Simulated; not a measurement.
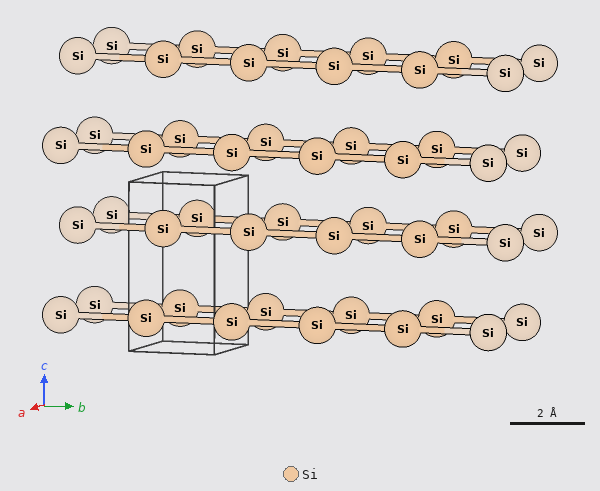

Fig. 1: The structure (ball-and-stick view of the cell of the calculation, repeated 2 × 4 × 2, seen slightly off an axis; neighbours outside the cell are drawn fainter).

**Single-point calculation, with input and output: Si**

- system: Si (2 atoms in the cell)
- method: DFT, PBE, plane waves, PAW, no spin polarisation

The structure was made by a generator, so it may or may not be a known phase.

Input:
```yaml
crystal:
  lattice:
    - [2.6360884575, 0.0, 0.0764710471]
    - [0.0, 2.4772224368, 0.0]
    - [-0.1362871609, 0.0, 4.6228213868]
  atoms:
    - { symbol: Si, position: [0.7499952266, 0.5, 0.2500004468] }
    - { symbol: Si, position: [0.2500047734, 0.5, 0.7499995532] }
  symmetry: { detect: false }
basis:
  ecutwfc: 420
kpoints:
  mp_grid: { grid: [20, 22, 12] }
hamiltonian:
  xc: pbe
scf:
  occupations: { method: gaussian, width: 0.1 }
  mixing: { preconditioner: kerker_dos }
output:
  forces: true
  eigenvalues: true
  stress: true
```

Launch command:
```bash
dft run input.yaml --threads 1 --pin off --max-ram 2560MiB --backend cpu --events-out ev --progress --plain --runs-dir out
```

The program's output:
```
Engine: dft, aarch64-unknown-linux-gnu
Pseudopotentials: kind: paw
Pseudopotential: Si, paw, valence charge 4, recommended cutoff 420 eV (normal), Si.paw
Functional definition: PBE
  parameter kappa = 0.804
  parameter beta = 0.06672455060314922
  exchange = pbe_x(kappa = kappa, mu = beta*pi^2/3)
  correlation = pbe_c(beta = beta)
Crystal: 2 atoms, lattice volume = 30.214 Å³
Basis set: ecut = 420 eV, 587 PW (Γ), exchange–correlation on 36×36×64 points (8 copies of the dense FFT grid, shifted against one another)
Bands: 8, of which v1, the nominal top of the filled ones, is band 4 counted from 1 (3 counted from 0)
Symmetry: 1 space group operations
k-points: 2644 of 5280 (time reversal used)
Non-local potential: Si, projectors of the file, l = 0: 2, l = 1: 2, l = 2: 2
PAW form: soft (Blöchl's): semilocal exchange-correlation on the pseudo side does not see the compensation charge
PAW one-centre angular grid: Si, 110 points (default); XC on 64 Gauss nodes
Initial density: superposition of atomic densities (neutral atoms: chi_scale 0, normalization atom), corrected by the library's trained network
Initial wavefunctions: pseudopotential atomic-orbital guess
Functional: x = pbe(κ = 0.804, μ = 0.2195149727645171), c = pbe(β = 0.06672455060314922)
SCF iter   1: F=—  HF=-1271.010696 eV  |F-HF|=—  |Δ(HF+E_count)|=         —  Δρ=9.88e-4  dr2=1.87e-4  ethr=1.77e-3  ⟨swp⟩=5.1  Hψ=163973  notcnv=0
SCF iter   2: F=—  HF=-1271.010735 eV  |F-HF|=—  |Δ(HF+E_count)|=   3.89e-5  Δρ=5.59e-4  dr2=6.13e-5  ethr=2.34e-6  ⟨swp⟩=2.1  Hψ=47373  notcnv=0
SCF iter   3: F=—  HF=-1271.010732 eV  |F-HF|=—  |Δ(HF+E_count)|=   2.85e-6  Δρ=5.55e-5  dr2=9.61e-7  ethr=7.66e-7  ⟨swp⟩=2.1  Hψ=31371  notcnv=0
iter 4 did not close the SCF: its close was put off for the readings that it lacked (scf_convergence_deferred on its scf_iter line)
SCF iter   4: F=-1271.010732 eV  HF=-1271.010732 eV  |F-HF|=2.20e-9  |Δ(HF+E_count)|=   1.04e-7  Δρ=1.81e-5  dr2=9.04e-8  ethr=1.20e-8  ⟨swp⟩=2.0  Hψ=30507  notcnv=0
iter 5 did not close the SCF: its close was put off for the readings that it lacked (scf_convergence_deferred on its scf_iter line)
SCF iter   5: F=-1271.010732 eV  HF=-1271.010732 eV  |F-HF|=4.07e-11  |Δ(HF+E_count)|=   1.03e-8  Δρ=1.58e-6  dr2=7.46e-10  ethr=1.13e-9  ⟨swp⟩=2.0  Hψ=31301  notcnv=0
SCF iter   6: F=-1271.010732 eV  HF=-1271.010732 eV  |F-HF|=1.36e-12  |Δ(HF+E_count)|=  1.13e-10  Δρ=1.30e-7  dr2=3.09e-12  ethr=9.32e-12  ⟨swp⟩=1.4  Hψ=68352  notcnv=0
SCF 1 converged in 6 iterations: F = -1271.010732 eV  dr2 = 3.09e-12
  greatest PAW one-centre occupation: 0.652 electrons in one spin orbital (limit 2), on the Si atom at site 1 (counted from 0), in its partial waves of l = 0
SCF converged after 6 iterations
Free energy (F): -1271.010732 eV
Harris-Foulkes:  -1271.010732 eV  (|F-HF|=1.36e-12)
Internal energy: -1271.006913 eV  (E = F + TS)
E sigma→0 (E₀):  -1271.008822 eV
Entropy (-TS):   -0.003819 eV (-1.910 meV/atom)
Fermi energy:    9.836641 eV
--- Per-component energies (eV) ---
  E_band       = 34.755211
  E_kinetic    = 81.955400
  E_local      = -2.954147  (includes V_loc(G=0)·N_el)
  E_nonlocal   = 50.829895
  E_hartree    = 2.194390
  E_xc         = -111.631476
  E_vxc        = -95.206223  (∫ρ·V_xc dr)
  E_paw        = -1024.790779  (= ΣΔE_a)
  E_vpaw       = -4.258505  (= ΣTr[D̂ρ^β])
  E_aug_tail   = 0.000013  (compensation charges beyond the density's cutoff)
  E_ewald      = -266.610209
  E_smearing   = -0.003819  (= −TS)
  E_closure    = -0.000000  (closes the sum)
  Σ components = -1271.010732   (vs F -1271.010732, Δ=0.00e0)
--- Forces (eV/Å), atoms counted from 1 ---
  atom   1  Si     0.00001395     0.00000000    -0.00001650
  atom   2  Si    -0.00001395     0.00000000     0.00001650
  max |Σ_I F_I| component: 1.41e-9 eV/Å
--- Stress (GPa, compression-positive) ---
        0.007768      -0.000000       0.013717
       -0.000000      -0.008855      -0.000000
        0.013717      -0.000000      -0.016736
  P = ⅓ Tr σ = -0.0059 GPa (-0.059 kbar)
--- Band table (eV; the first three rows and the last of 2644) ---
  k-point 0: bands = ["-4.0263", "2.1101", "3.1780", "15.0212", "16.4298", "17.4021", "17.8972", "19.6172"]
  k-point 1: bands = ["-3.9794", "1.4739", "3.8973", "15.0615", "16.4638", "17.1569", "17.9364", "19.3121"]
  k-point 2: bands = ["-3.8388", "0.5723", "5.0480", "15.1821", "16.3526", "16.5646", "18.0541", "18.8222"]
  k-point 2643: bands = ["7.0747", "7.0768", "7.7642", "7.7701", "7.9798", "7.9890", "11.4546", "11.4574"]
```

Results in brief:

```csv
quantity,value
outcome,converged
space group (tolerance 0.01 Å),Cmmm (65)
electrons treated,8
free energy,−1271.0107 eV
Fermi energy,9.837 eV
gap on the k-point mesh,none (metallic)
pressure,−0.01 GPa
largest force (length of the vector),under 0.001 eV/Å
hardware,"1 thread of Arm Neoverse V1, 24 GiB of memory available, shared host"
wall time,67 s
peak memory,1.2 GiB
```

Settings chosen away from the usual ones: crystal.symmetry set to {"detect": false}; scf.mixing.preconditioner set to kerker_dos.
